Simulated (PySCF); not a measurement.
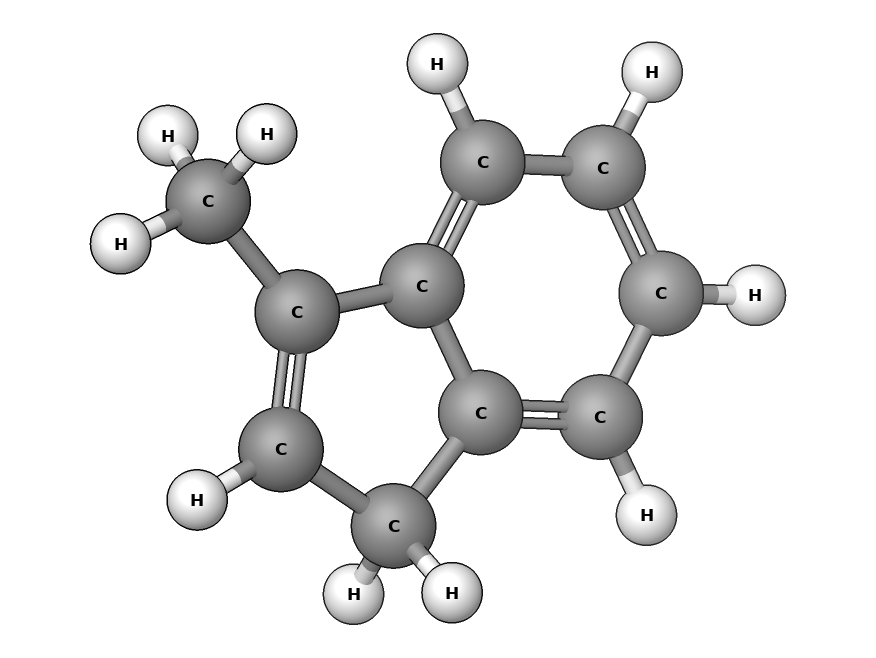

Ball-and-stick drawing of a structure. Double and triple bonds are drawn as two and three sticks.

The geometry was computed by an optimisation with PBE0-D3(BJ)/def2-SVP. No frequency run is at hand to confirm it as a minimum.

What does the picture show?

Formula C₁₀H₁₀. As SMILES it reads `CC1=CCc2ccccc21`. Independent rings (smallest set): 1 of 5 members, 1 of 6 members, 1 of them aromatic. Among its groups: alkene. The point group is Cs. Coordination: 2 C tetrahedral; 8 C trigonal planar.

More results for the same structure follow; atom numbers are the same in all pictures, views and colours differ.

Geometry

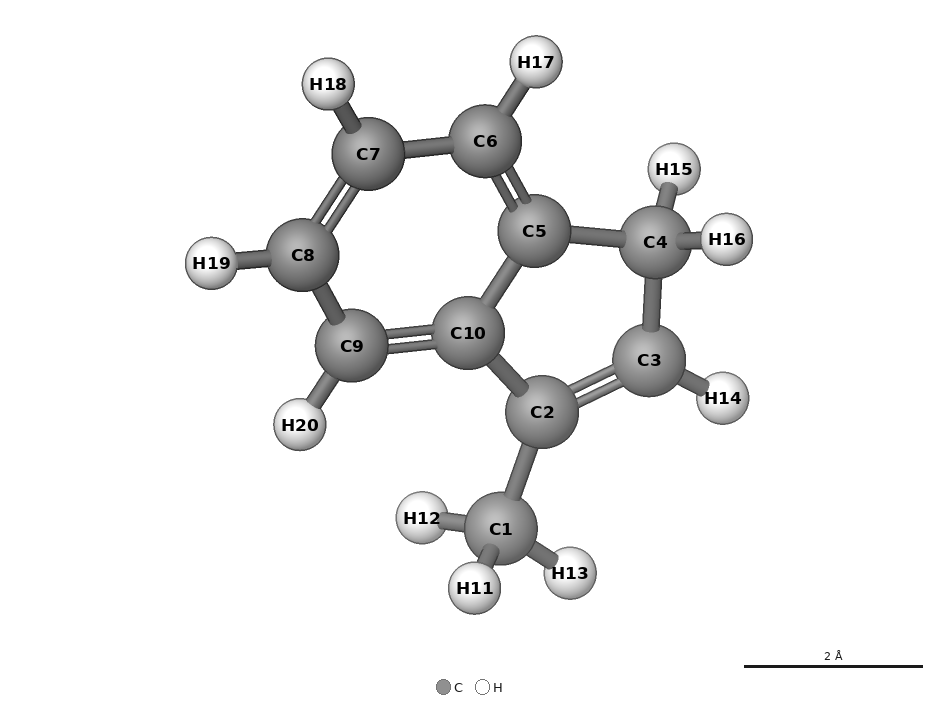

No frequency run is at hand to confirm it as a minimum.

Give the bond lengths. Leave out bonds to hydrogen.

```csv
bond,length (Å),order
C1–C2,1.489,single
C2–C3,1.352,double
C2–C10,1.469,single
C3–C4,1.500,single
C4–C5,1.502,single
C5–C6,1.388,aromatic
C5–C10,1.409,aromatic
C6–C7,1.399,aromatic
C7–C8,1.397,aromatic
C8–C9,1.396,aromatic
C9–C10,1.395,aromatic
```

NMR shielding

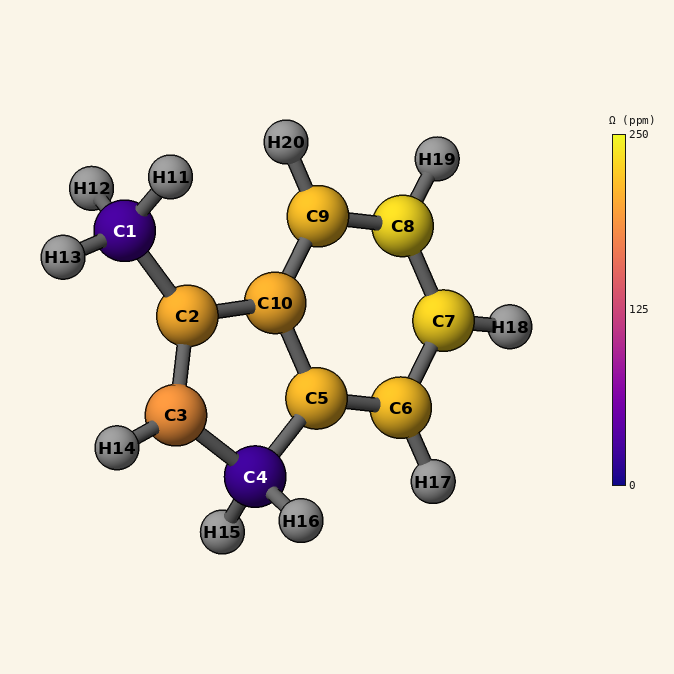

The C atoms are coloured by the span of their shielding tensor. No frequency run is at hand to confirm it as a minimum. Method: GIAO PBE0/pcSseg-1 NMR shielding, non-relativistic, IEF-PCM chloroform (PySCF 2.14.0). Principal shieldings σ11 ≤ σ22 ≤ σ33, span Ω = σ33 − σ11, skew κ = 3(σiso − σ22)/Ω.

Give the shielding tensors of the C atoms.

```
atom    σ11    σ22    σ33   σiso      Ω      κ
  C1  156.6  165.7  186.3  169.5   29.7   0.38
  C2  −70.3   42.4  135.9   36.0  206.2  −0.09
  C3  −54.6   59.6  134.1   46.4  188.7  −0.21
  C4  134.6  137.8  159.0  143.8   24.4   0.73
  C5  −56.1    0.1  158.0   34.0  214.1   0.48
  C6  −45.4   39.3  172.4   55.4  217.8   0.22
  C7  −54.5   43.0  175.2   54.6  229.8   0.15
  C8  −57.1   39.1  176.4   52.8  233.5   0.18
  C9  −39.4   43.2  177.5   60.4  216.9   0.24
 C10  −56.4    6.9  151.0   33.8  207.4   0.39
```

Shieldings and span in ppm.

Electronic properties

No frequency run is at hand to confirm it as a minimum. Method: PBE0/pcSseg-1 in chloroform (IEF-PCM) (PySCF 2.14.0).

Predict the main results.

- dipole moment: 0.85 D
- HOMO energy (Kohn–Sham orbital): −6.27 eV
- LUMO energy (Kohn–Sham orbital): −0.65 eV
- HOMO–LUMO gap: 5.63 eV

Ring current

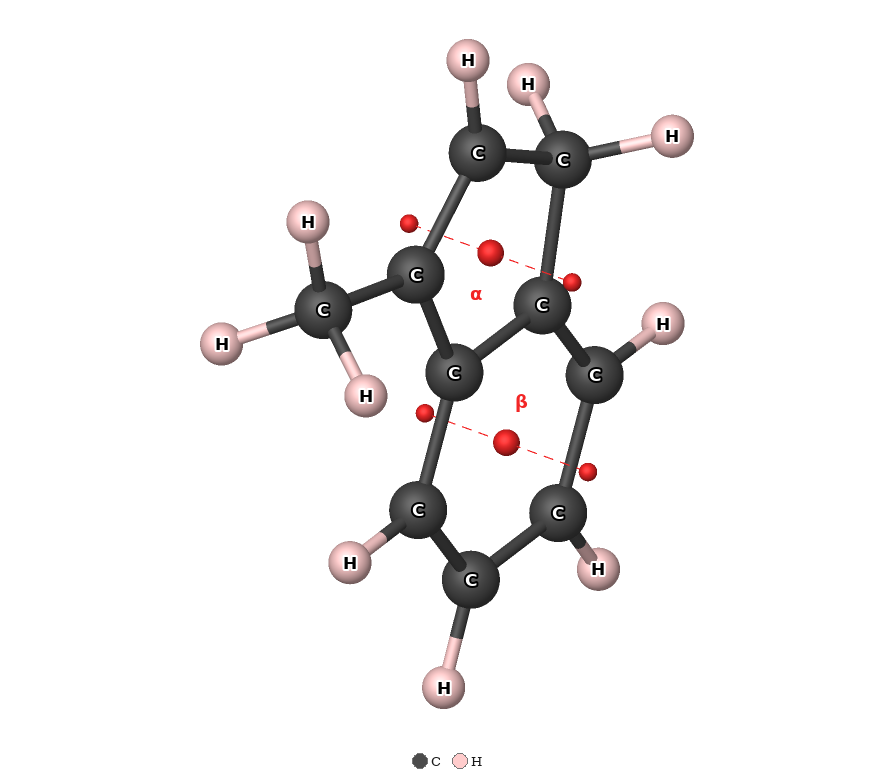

The small points mark where nucleus-independent chemical shifts (NICS) were computed: at the centre of each lettered ring and 1 Å above and below it. No frequency run is at hand to confirm it as a minimum. Method: GIAO PBE0/pcSseg-1 NMR shielding, non-relativistic, IEF-PCM chloroform (PySCF 2.14.0).

Give NICS(0), NICS(1) and the out-of-plane component NICS(1)zz for each ring (means of the two sides).

| ring | members | NICS(0) | NICS(1) | NICS(1)zz |
| --- | --- | --- | --- | --- |
| α | C5 | −0.8 | −4.6 | −6.3 |
| β | C6 | −8.6 | −11.5 | −28.4 |

Values in ppm.

What do the values say about the ring currents?

Ring α: weak, as in a non-aromatic ring. Ring β: diatropic, as in an aromatic ring. NICS is one index among several.

Charges

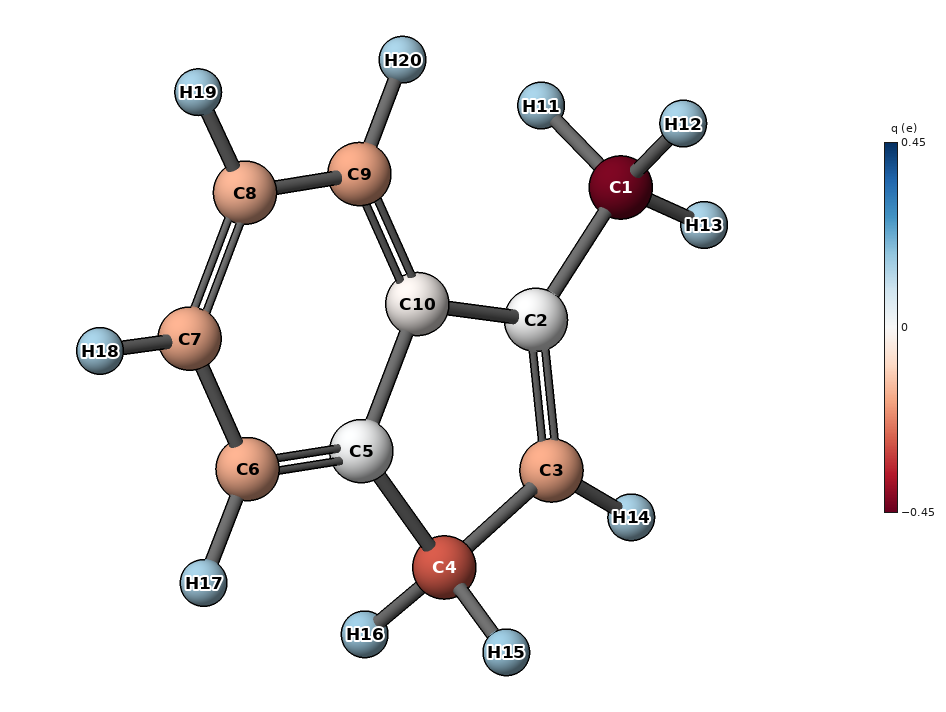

Atoms are coloured by their IAO charges. No frequency run is at hand to confirm it as a minimum. Level of theory: PBE0/pcSseg-1 in benzene (IEF-PCM) (PySCF 2.14.0).

Which atom carries the highest charge (most positive or least negative)?

H15, H16 (0.16 e).

And the lowest?

C1 (−0.42 e).

List the IAO charges.

| atom | value (e) |
| --- | --- |
| C1 | −0.42 |
| C2 | 0.00 |
| C3 | −0.17 |
| C4 | −0.27 |
| C5 | 0.00 |
| C6 | −0.16 |
| C7 | −0.16 |
| C8 | −0.16 |
| C9 | −0.17 |
| C10 | −0.02 |
| H11 | 0.15 |
| H12 | 0.15 |
| H13 | 0.15 |
| H14 | 0.15 |
| H15 | 0.16 |
| H16 | 0.16 |
| H17 | 0.15 |
| H18 | 0.15 |
| H19 | 0.15 |
| H20 | 0.15 |

Wall times with 20 atoms in the input: PBE0/pcSseg-1 NMR shielding (2 runs), 66 to 68 s each; PBE0-D3(BJ)/def2-SVP geometry optimisation, 2.2 min. They ran on one thread (processor not recorded). The times give a sense of scale, and aren't a controlled comparison.
